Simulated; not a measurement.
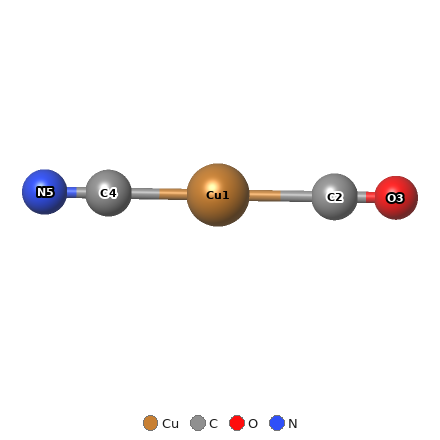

The system is Cu(CO)(CN) (C2CuNO); the picture shows the reference structure. First axis: angle C2–Cu1–C4 (carried through 180). Second axis: change of the bonds Cu1–C2, Cu1–C4, all alike. Nothing is relaxed (all other coordinates rigid). The scan uses a 9 × 9 grid. Points are written as (first, second). Energies: kJ/mol, counted from the relaxed molecule at the same level. Level of theory: RHF/def2-TZVP.

Its coordinates:

```xyz
5

Cu   -0.0004    0.0015   -0.0417
C     0.0057    0.0130    2.0354
O     0.0090    0.0184    3.1303
C    -0.0057   -0.0122   -1.9939
N    -0.0087   -0.0207   -3.1301
```

Range: angle C2–Cu1–C4 (carried through 180) from 140 to 220°; change of the bonds Cu1–C2, Cu1–C4, all alike from −0.222 to 0.343 Å.

> What landscape does the calculation give?

The lowest grid point is at (180°, −0.010 Å), 0.08 kJ/mol from the relaxed molecule at the same level. It is the only kind of minimum in the scanned range. The highest grid point, (220°, −0.222 Å), lies 82.0 kJ/mol above the lowest. Round the minimum the two coordinates are nearly uncoupled.

```csv
"second ↓, first →",140,150,160,170,180,190,200,210,220
0.343,57.2,55.0,53.3,52.2,51.8,52.2,53.3,55.0,57.2
0.272,42.8,40.0,37.8,36.5,36.0,36.5,37.9,40.0,42.8
0.201,30.3,26.7,24.1,22.4,21.9,22.5,24.1,26.8,30.3
0.131,20.8,16.4,13.1,11.0,10.4,11.1,13.1,16.4,20.8
0.060,15.2,9.8,5.8,3.3,2.4,3.3,5.8,9.9,15.3
−0.010,15.6,9.0,4.1,1.1,0.1,1.1,4.2,9.1,15.7
−0.081,24.4,16.4,10.6,6.9,5.7,7.0,10.6,16.5,24.5
−0.151,44.7,35.3,28.3,24.0,22.6,24.1,28.4,35.4,44.9
−0.222,81.9,70.8,62.6,57.6,56.0,57.7,62.7,70.9,82.1
```

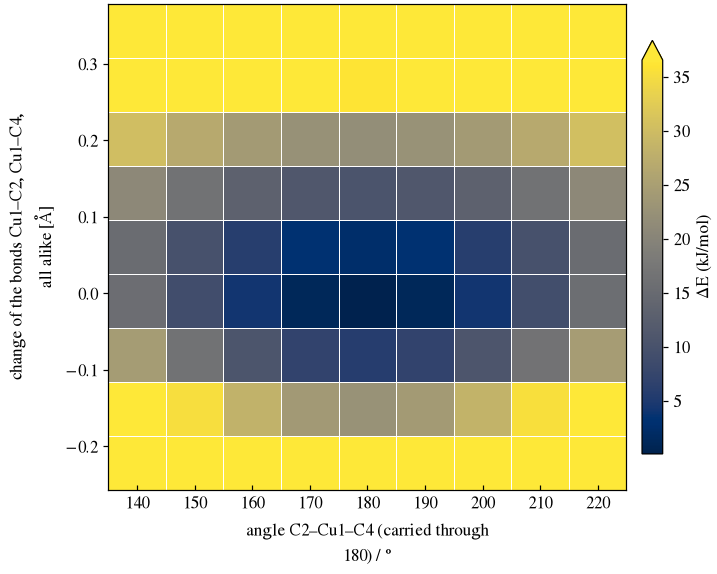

Drawn: one coloured cell a grid point, one colour for all values above the top of the scale.

Each point was launched as `dft run input.yaml --threads 1 --pin off --max-ram 2560MiB --backend cpu --events-out ev --progress --plain --runs-dir out`. The whole map (81 points run) took 8.2 min on 1 thread of Arm Neoverse V2, on a shared host.
